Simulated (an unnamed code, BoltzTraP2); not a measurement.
## RbCuBr2 (invented, CuAu-ordered zincblende type): deformation potentials from strained cells

Aim: how do the band edges of RbCuBr2 (invented, CuAu-ordered zincblende type) move and split under small strains? The cell was relaxed beforehand at this level; its volume lies 14.5 % under that of the starting entry.

Program: the unnamed code. Level of theory: DFT PBEsol, scalar-relativistic, plane waves, PAW. Results are calculated unless marked as measured.

## 1. Starting point

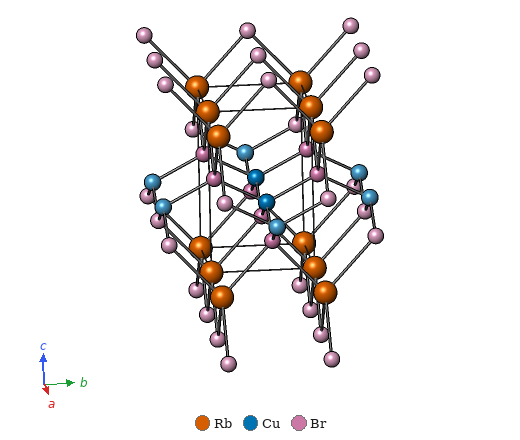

Start, viewed slightly off an axis; rubidium orange, copper blue, bromine pink. 2×1×1 cells are drawn. Some periodic images of atoms are drawn too.

## 2. Tighter thresholds

The runs that follow take small differences, which need a base closer to rest than an ordinary relaxation gives.

input.yaml

```yaml
crystal:
  lattice:
    - [4.3935328568, 0.0, 0.0]
    - [0.0, 4.3935328568, 0.0]
    - [0.0, 0.0, 7.0020311484]
  atoms:
    - { symbol: Rb, position: [0.0, 0.0, 0.0] }
    - { symbol: Cu, position: [0.5, 0.5, 0.5] }
    - { symbol: Br, position: [0.0, 0.5, 0.338146072] }
    - { symbol: Br, position: [0.5, 0.0, 0.661853928] }
kpoints:
  mp_grid: { grid: [6, 6, 4] }
hamiltonian:
  xc: pbesol
scf:
  occupations: { method: fixed }
output:
  forces: true
  stress: true
  eigenvalues: true
relax:
  adjacent_minimum: "off"
  f_tol: 0.001
  max_steps: 60
  cell: { stress_tol: 0.01 }
```

The run is started by

```
$ dft run input.yaml --threads 2 --pin off --max-ram 5120MiB --backend cpu --events-out ev --progress --plain --runs-dir out
```

Numbers of over 12 decimals in the logs are rounded to 6 here.

Log:

```text
Engine: dft, x86_64-unknown-linux-gnu
Pseudopotentials: kind: paw
Pseudopotential: Rb, paw, valence charge 9, recommended cutoff 420 eV (normal), Rb.paw
Pseudopotential: Cu, paw, valence charge 19, recommended cutoff 420 eV (normal), Cu.paw
Pseudopotential: Br, paw, valence charge 7, recommended cutoff 420 eV (normal), Br.paw
Functional definition: PBEsol
  exchange = pbesol_x
[...]
F+E_penalty+E_count = -15282.09175357 eV   max|allowed force component| = 2.145e-4 eV/Å   (the final SCF, on the basis selected at the relaxed cell)
  cell:  # Å, volume = 135.1648 Å³
    - [4.393447, 0, 0]
    - [0, 4.393447, 0.0]
    - [0, 0.0, 7.002492]
  atoms:
    - { symbol: Rb, position: [0, 0, 0] }
    - { symbol: Cu, position: [0.5, 0.5, 0.5] }
    - { symbol: Br, position: [0, 0.5, 0.338117] }
    - { symbol: Br, position: [0.5, 0, 0.661883] }
[key lines of the parts left out:]
SCF converged after 8 iterations
Free energy (F): -15282.091754 eV
Fermi energy:    3.996590 eV
P = ⅓ Tr σ = 0.0005 GPa (0.005 kbar)
```

The job ended after 8.7 s (2 threads of Intel Xeon 6975P-C (Granite Rapids), shared host; peak memory 0.49 GiB).

Little changed from the start: no atom moved by 0.005 Å and no cell edge by 0.1 %.

Numbers from this step:

```
free energy                         : -15282.0918 eV
pressure                            : 5.39e-4 GPa
energy per atom                     : -3820.5229 eV
volume per atom                     : 33.79 Å³
VBM k                               : 0.1667, 0.1667, 0
CBM k                               : 0, 0, 0
gap on the ground-state mesh        : 1.110 eV
direct gap on the ground-state mesh : 1.167 eV
```

## 3. Effective masses

Central differences along 13 directions give the curvature at each extremum. Two step lengths are used, which the caption names.

input.yaml

```yaml
crystal:
  lattice:
    - [4.393447205, 0.0, 0.0]
    - [0.0, 4.393447205, 0.0]
    - [0.0, 0.0, 7.0024924315]
  atoms:
    - { symbol: Rb, position: [0.0, 0.0, 0.0] }
    - { symbol: Cu, position: [0.5, 0.5, 0.5] }
    - { symbol: Br, position: [0.0, 0.5, 0.3381170571] }
    - { symbol: Br, position: [0.5, 0.0, 0.6618829429] }
kpoints:
  mp_grid: { grid: [6, 6, 4] }
hamiltonian:
  xc: pbesol
scf:
  occupations: { method: gaussian, width: 0.01 }
  n_extra_bands: 10
output:
  eigenvalues: true
  eigenstates:
    kpoints:
      - [0.0, 0.0, 0.0]
      - [0.005593911, 0.0, 0.0]
      - [0.0, 0.005593911, 0.0]
      - [0.0, 0.0, 0.00891585]
      - [0.003955492, 0.003955492, 0.0]
      - [0.003955492, -0.003955492, 0.0]
      - [0.003955492, 0.0, 0.006304458]
      - [0.003955492, 0.0, -0.006304458]
      [... 151 more points cut here ...]
checkpoint:
  read: start.run
  write: ck
  compress: false
  write_wavefunctions: false
  write_every: 100000
```

Log:

```text
Warning: checkpoint.read: basis.xc_grid differs: saved 2, current 1 (points along each axis for each point of the dense box; where the key is left out runs that use forces, runs that use the stress, dielectric runs by a finite field, finite-displacement phonons, runs of phonons.displacement_patterns under a GGA or a meta-GGA, phonons by method: dfpt, dielectric runs by the response, runs on support functions, runs on [...]
[...]
--- Band table (eV; the first three rows and the last of 30) ---
  k-point 0: bands = [... 17 lower, 3.1110, 3.8926, 3.8926, 3.9401, 5.1075, 7.0525, 8.3940, 8.6047, ... 6 higher]
  k-point 1: bands = [... 17 lower, 3.1029, 3.8452, 3.9101, 3.9101, 5.5766, 7.1888, 8.0004, 8.8104, ... 6 higher]
  k-point 2: bands = [... 17 lower, 3.0952, 3.7848, 3.9277, 3.9277, 6.3993, 6.7105, 8.0598, 8.7783, ... 6 higher]
  k-point 29: bands = [... 17 lower, 2.9212, 2.9212, 3.3848, 3.5164, 7.8773, 8.1533, 8.1533, 9.7325, ... 6 higher]
[key lines of the parts left out:]
SCF converged after 3 iterations
Free energy (F): -15282.091893 eV
Fermi energy:    4.552148 eV
```

Elapsed: 12 s, on 2 threads; peak memory 0.65 GiB; 23 s of CPU time.

This step gave:

```yaml
free_energy: -15282.0919 eV
energy_per_atom: -3820.5230 eV
gap: 1.081 eV
gap_on_the_ground_state_mesh: 1.111 eV
least_direct_gap_at_the_extrema: 1.167 eV
```

Principal masses from central differences at 0.008 and 0.03 1/Å; none where several bands meet, where no mass tensor could be fitted or where the gap at the point is too small for a parabola. Band extrema:

```
      band     point      k1      k2    k3  valleys in the zone  degeneracy  E - E_VBM (eV)  direct gap there (eV)  m1 (m_e)  m2 (m_e)  m3 (m_e)  DOS mass of one valley (m_e)  conductivity mass (m_e)  non-parabolicity (1/eV)
conduction         Γ       0       0     0                    1           1           1.081                  1.167     0.304     0.304     0.346                         0.318                    0.317                        -
   valence  Γ-M 0.22  0.1087  0.1086     0                    4           1               0                  1.594       1.7      2.16      4.39                          2.52                     2.34                        -
   valence         A    -0.5    -0.5  -0.5                    1           1         -0.5101                  4.361      5.02      7.76      7.76                          6.71                     6.56                        -
```

The refined gap is 1.081 eV, 29 meV under the value on the ground-state mesh, which misses an extremum.

## 4. Strained cell: uniform, +0.5 %

Uniform scaling of the cell gives the volume potentials and the stiffness against it.

The cell differs from the one that the last finished run ended in (a 4.393 → 4.415 Å, b 4.393 → 4.415 Å, c 7.002 → 7.038 Å).

input.yaml

```yaml
crystal:
  lattice:
    - [4.415414441, 0.0, 0.0]
    - [0.0, 4.415414441, 0.0]
    - [0.0, 0.0, 7.0375048936]
  atoms:
    - { symbol: Rb, position: [0.0, 0.0, 0.0] }
    - { symbol: Cu, position: [0.5, 0.5, 0.5] }
    - { symbol: Br, position: [0.0, 0.5, 0.3381170571] }
    - { symbol: Br, position: [0.5, 0.0, 0.6618829429] }
kpoints:
  mp_grid: { grid: [6, 6, 4] }
hamiltonian:
  xc: pbesol
scf:
  occupations: { method: gaussian, width: 0.01 }
  n_extra_bands: 7
output:
  forces: true
  stress: true
  eigenvalues: true
  eigenstates:
    kpoints:
      - [0.0, 0.0, 0.0]
      - [-0.108710713, -0.108645133, 0.0]
      - [-0.108710713, 0.108645133, 0.0]
  write_potential: true
  volumetric_format: npy
relax:
  adjacent_minimum: "off"
  f_tol: 0.002
  max_steps: 30
```

Log:

```text
[...]
k-point 29: bands = [... 17 lower, 2.8284, 2.8284, 3.2907, 3.4083, 7.7473, 8.0339, 8.0339, 9.5642, ... 3 higher]
--- Relaxed structure (3 steps of the walk, 3 accepted, 0 SCFs on fresh bases) ---
  F+E_penalty+E_count = -15282.08960370 eV   max|allowed force component| = 7.184e-6 eV/Å
  atoms:
    - { symbol: Rb, position: [0, 0.0, 0.0] }
    - { symbol: Cu, position: [0.5, 0.5, 0.5] }
    - { symbol: Br, position: [0, 0.5, 0.338777] }
    - { symbol: Br, position: [0.5, 0.0, 0.661223] }
[key lines of the parts left out:]
SCF converged after 5 iterations
Free energy (F): -15282.089604 eV
Fermi energy:    4.423762 eV
P = ⅓ Tr σ = -0.3363 GPa (-3.363 kbar)
```

Wall time 9.4 s (2 threads); peak memory 0.5 GiB; 18 s of CPU time.

No atom moved by 0.005 Å in the relaxation.

From the run's Fermi level; bands 1 to 21 are filled. Levels at the listed points:

```
     k1       k2  k3  band 19 (eV)  band 20 (eV)  band 21 (eV)  band 22 (eV)  band 23 (eV)  band 24 (eV)
      0        0   0       -0.6508       -0.6508        -0.605        0.5436         2.526         3.784
-0.1087  -0.1086   0       -0.8869       -0.8013       -0.5166          1.05         2.846         3.857
-0.1087   0.1086   0       -0.8869       -0.8013       -0.5166          1.05         2.846         3.857
```

The pressure is -0.34 GPa.

## 5. Strained cell: uniform, -0.5 %

The opposite sign, so that central differences cancel the even orders.

The cell differs from the one that the last finished run ended in (a 4.415 → 4.371 Å, b 4.415 → 4.371 Å, c 7.038 → 6.967 Å).

input.yaml, as its differences from that of step 4:

```diff
@@ -2,5 +2,5 @@
   lattice:
-    - [4.415414441, 0.0, 0.0]
-    - [0.0, 4.415414441, 0.0]
-    - [0.0, 0.0, 7.0375048936]
+    - [4.371479969, 0.0, 0.0]
+    - [0.0, 4.371479969, 0.0]
+    - [0.0, 0.0, 6.9674799693]
   atoms:
```

Log:

```text
[...]
Crystal: 4 atoms, lattice volume = 133.147 Å³
Basis set: ecut = 420 eV, 2607 PW (Γ), exchange–correlation on 60×60×96 points (8 copies of the dense FFT grid, shifted against one another)
Bands: 28, of which v1, the nominal top of the filled ones, is band 21 counted from 1 (20 counted from 0)
Symmetry: 8 space group operations
[...]
k-point 29: bands = [... 17 lower, 3.0154, 3.0154, 3.4803, 3.6266, 8.0095, 8.2724, 8.2724, 9.9028, ... 3 higher]
--- Relaxed structure (3 steps of the walk, 3 accepted, 0 SCFs on fresh bases) ---
  F+E_penalty+E_count = -15282.08949286 eV   max|allowed force component| = 1.024e-6 eV/Å
  atoms:
    - { symbol: Rb, position: [0, 0.0, 0] }
    - { symbol: Cu, position: [0.5, 0.5, 0.500000] }
    - { symbol: Br, position: [0, 0.5, 0.337451] }
    - { symbol: Br, position: [0.5, 0.0, 0.662549] }
[key lines of the parts left out:]
SCF converged after 5 iterations
Free energy (F): -15282.089493 eV
Fermi energy:    4.682329 eV
P = ⅓ Tr σ = 0.3647 GPa (3.647 kbar)
```

Run time: 7.3 s. Hardware: 2 threads; peak memory 0.46 GiB.

No atom moved by 0.005 Å in the relaxation.

From the run's Fermi level; bands 1 to 21 are filled. Levels at the listed points:

```
     k1       k2  k3  band 19 (eV)  band 20 (eV)  band 21 (eV)  band 22 (eV)  band 23 (eV)  band 24 (eV)
      0        0   0       -0.6678       -0.6678       -0.6186        0.5669         2.473           3.9
-0.1087  -0.1086   0       -0.9125       -0.8236       -0.5342         1.086         2.813         3.967
-0.1087   0.1086   0       -0.9125       -0.8236       -0.5342         1.086         2.813         3.967
```

The pressure is 0.36 GPa.

## 6. Strained cell: along x, +0.5 %

A stretch along x gives the potentials and stresses for that axis.

The cell differs from the one that the last finished run ended in (a 4.371 → 4.415 Å, b 4.371 → 4.393 Å, c 6.967 → 7.002 Å).

input.yaml, as its differences from that of step 5:

```diff
@@ -2,5 +2,5 @@
   lattice:
-    - [4.371479969, 0.0, 0.0]
-    - [0.0, 4.371479969, 0.0]
-    - [0.0, 0.0, 6.9674799693]
+    - [4.415414441, 0.0, 0.0]
+    - [0.0, 4.393447205, 0.0]
+    - [0.0, 0.0, 7.0024924315]
   atoms:
```

Log:

```text
[...]
Crystal: 4 atoms, lattice volume = 135.841 Å³
Basis set: ecut = 420 eV, 2671 PW (Γ), exchange–correlation on 60×60×96 points (8 copies of the dense FFT grid, shifted against one another)
Bands: 28, of which v1, the nominal top of the filled ones, is band 21 counted from 1 (20 counted from 0)
Symmetry: 4 space group operations
[...]
k-point 47: bands = [... 17 lower, 2.8862, 2.8864, 3.3530, 3.4773, 7.8414, 8.1108, 8.1201, 9.6856, ... 3 higher]
--- Relaxed structure (4 steps of the walk, 4 accepted, 0 SCFs on fresh bases) ---
  F+E_penalty+E_count = -15282.09142726 eV   max|allowed force component| = 1.834e-4 eV/Å
  atoms:
    - { symbol: Rb, position: [0.0, 0.0, -0.000356586] }
    - { symbol: Cu, position: [0.5, 0.5, 0.499687] }
    - { symbol: Br, position: [0.0, 0.5, 0.338854] }
    - { symbol: Br, position: [0.5, 0.0, 0.661815] }
[key lines of the parts left out:]
SCF converged after 5 iterations
Free energy (F): -15282.091427 eV
Fermi energy:    4.508358 eV
P = ⅓ Tr σ = -0.1066 GPa (-1.066 kbar)
```

The job ended after 15 s (2 threads; peak memory 0.55 GiB; 28 s of CPU time).

The steps of the relaxation:

```
step  energy less that of the first step (eV)  largest force component (eV/Å)
   1                                   0.0000                          0.0229
   2                                  -0.0001                          0.0080
   3                                  -0.0001                          0.0039
   4                                  -0.0001                          0.0002
```

Forces are held to the 4 operations that the run works with; a distortion that breaks them can't arise in this run.

The relaxed structure:

```cif
data_structure
_symmetry_space_group_name_H-M 'P 1'
_symmetry_Int_Tables_number 1
_cell_length_a 4.4154
_cell_length_b 4.3934
_cell_length_c 7.0025
_cell_angle_alpha 90.000
_cell_angle_beta 90.000
_cell_angle_gamma 90.000
_cell_volume 135.84
loop_
_atom_site_label
_atom_site_type_symbol
_atom_site_fract_x
_atom_site_fract_y
_atom_site_fract_z
_atom_site_occupancy
Rb1 Rb 0.00000 0.00000 0.99964 1
Cu2 Cu 0.50000 0.50000 0.49969 1
Br3 Br 0.00000 0.50000 0.33885 1
Br4 Br 0.50000 0.00000 0.66182 1
```

From the run's Fermi level; bands 1 to 21 are filled. Levels at the listed points:

```
     k1       k2  k3  band 19 (eV)  band 20 (eV)  band 21 (eV)  band 22 (eV)  band 23 (eV)  band 24 (eV)
      0        0   0       -0.6663       -0.6562       -0.6129        0.5512         2.508         3.822
-0.1087  -0.1086   0       -0.9011       -0.8133       -0.5237         1.061         2.833         3.896
-0.1087   0.1086   0       -0.9011       -0.8133       -0.5237         1.061         2.833         3.896
```

## 7. Strained cell: along x, -0.5 %

The same strain reversed: the difference of the two runs gives the linear term.

The cell differs from the one that the last finished run ended in (a 4.415 → 4.371 Å).

input.yaml, as its differences from that of step 6:

```diff
@@ -2,3 +2,3 @@
   lattice:
-    - [4.415414441, 0.0, 0.0]
+    - [4.371479969, 0.0, 0.0]
     - [0.0, 4.393447205, 0.0]
```

Log:

```text
[...]
Crystal: 4 atoms, lattice volume = 134.489 Å³
Basis set: ecut = 420 eV, 2647 PW (Γ), exchange–correlation on 60×60×96 points (8 copies of the dense FFT grid, shifted against one another)
Bands: 28, of which v1, the nominal top of the filled ones, is band 21 counted from 1 (20 counted from 0)
Symmetry: 4 space group operations
[...]
k-point 47: bands = [... 17 lower, 2.9561, 2.9569, 3.4168, 3.5557, 7.9131, 8.1845, 8.1930, 9.7786, ... 3 higher]
--- Relaxed structure (4 steps of the walk, 4 accepted, 0 SCFs on fresh bases) ---
  F+E_penalty+E_count = -15282.09141838 eV   max|allowed force component| = 2.165e-4 eV/Å
  atoms:
    - { symbol: Rb, position: [0.0, 0.0, 0.000348775] }
    - { symbol: Cu, position: [0.5, 0.5, 0.500357] }
    - { symbol: Br, position: [0.0, 0.5, 0.337347] }
    - { symbol: Br, position: [0.5, 0.0, 0.661947] }
[key lines of the parts left out:]
SCF converged after 5 iterations
Free energy (F): -15282.091418 eV
Fermi energy:    4.595259 eV
P = ⅓ Tr σ = 0.1101 GPa (1.101 kbar)
```

Run time: 15 s. Hardware: 2 threads; peak memory 0.54 GiB; 29 s of CPU time.

The steps of the relaxation:

```
step  energy less that of the first step (eV)  largest force component (eV/Å)
   1                                   0.0000                          0.0250
   2                                  -0.0001                          0.0088
   3                                  -0.0001                          0.0045
   4                                  -0.0001                          0.0002
```

The run keeps the 4 symmetry operations that it works with, so distortions that break them were not tested.

Final coordinates:

```xyz
4
Lattice="4.3715 0.0000 0.0000 0.0000 4.3934 0.0000 0.0000 0.0000 7.0025" Properties=species:S:1:pos:R:3 pbc="T T T"
Rb    0.0000    0.0000    0.0024
Cu    2.1857    2.1967    3.5037
Br    0.0000    2.1967    2.3623
Br    2.1857    0.0000    4.6353
```

From the run's Fermi level; bands 1 to 21 are filled. Levels at the listed points:

```
     k1       k2  k3  band 19 (eV)  band 20 (eV)  band 21 (eV)  band 22 (eV)  band 23 (eV)  band 24 (eV)
      0        0   0       -0.6621       -0.6517       -0.6106        0.5591         2.491         3.863
-0.1087  -0.1086   0       -0.8984       -0.8104       -0.5269         1.074         2.826         3.928
-0.1087   0.1086   0       -0.8984       -0.8104       -0.5269         1.074         2.826         3.928
```

From the first step to the last the energy fell by 0.000 eV, and the largest move was 0.005 Å (Br3).

## 8. Strained cell: along z, +0.5 %

A stretch along z gives the potentials and stresses for that axis.

The cell differs from the one that the last finished run ended in (a 4.371 → 4.393 Å, c 7.002 → 7.038 Å).

input.yaml, as its differences from that of step 7:

```diff
@@ -2,5 +2,5 @@
   lattice:
-    - [4.371479969, 0.0, 0.0]
+    - [4.393447205, 0.0, 0.0]
     - [0.0, 4.393447205, 0.0]
-    - [0.0, 0.0, 7.0024924315]
+    - [0.0, 0.0, 7.0375048936]
   atoms:
```

Log:

```text
[...]
Crystal: 4 atoms, lattice volume = 135.841 Å³
Basis set: ecut = 420 eV, 2663 PW (Γ), exchange–correlation on 60×60×96 points (8 copies of the dense FFT grid, shifted against one another)
Bands: 28, of which v1, the nominal top of the filled ones, is band 21 counted from 1 (20 counted from 0)
Symmetry: 8 space group operations
[...]
k-point 29: bands = [... 17 lower, 2.8980, 2.8980, 3.3542, 3.4859, 7.8179, 8.1066, 8.1066, 9.6578, ... 3 higher]
--- Relaxed structure (2 steps of the walk, 2 accepted, 0 SCFs on fresh bases) ---
  F+E_penalty+E_count = -15282.09138829 eV   max|allowed force component| = 1.108e-3 eV/Å
  atoms:
    - { symbol: Rb, position: [0, 0.0, 0] }
    - { symbol: Cu, position: [0.5, 0.5, 0.500000] }
    - { symbol: Br, position: [0, 0.5, 0.337989] }
    - { symbol: Br, position: [0.5, 0.0, 0.662011] }
[key lines of the parts left out:]
SCF converged after 5 iterations
Free energy (F): -15282.091388 eV
Fermi energy:    4.509855 eV
P = ⅓ Tr σ = -0.1304 GPa (-1.304 kbar)
```

Run time: 5.9 s. Hardware: 2 threads; peak memory 0.49 GiB; 11 s of CPU time.

From the run's Fermi level; bands 1 to 21 are filled. Levels at the listed points:

```
     k1       k2  k3  band 19 (eV)  band 20 (eV)  band 21 (eV)  band 22 (eV)  band 23 (eV)  band 24 (eV)
      0        0   0       -0.6465       -0.6465       -0.6027        0.5511         2.509         3.823
-0.1087  -0.1086   0       -0.8842       -0.7985       -0.5196         1.063         2.839         3.889
-0.1087   0.1086   0       -0.8842       -0.7985       -0.5196         1.063         2.839         3.889
```

(Part 1 of 2 ends here.)

[Launcher and loader lines and one remark on files are left out of these logs.]

[Logs are printed without paths, hosts, clocks, repeated set-up lines and the standing remarks that a program may print on its own settings, such as how far it seeks lower states.]

[Hosts, paths, dates, database ids (printed as entryN), source tags and the programs' standing remarks are cut or masked in the printed files.]
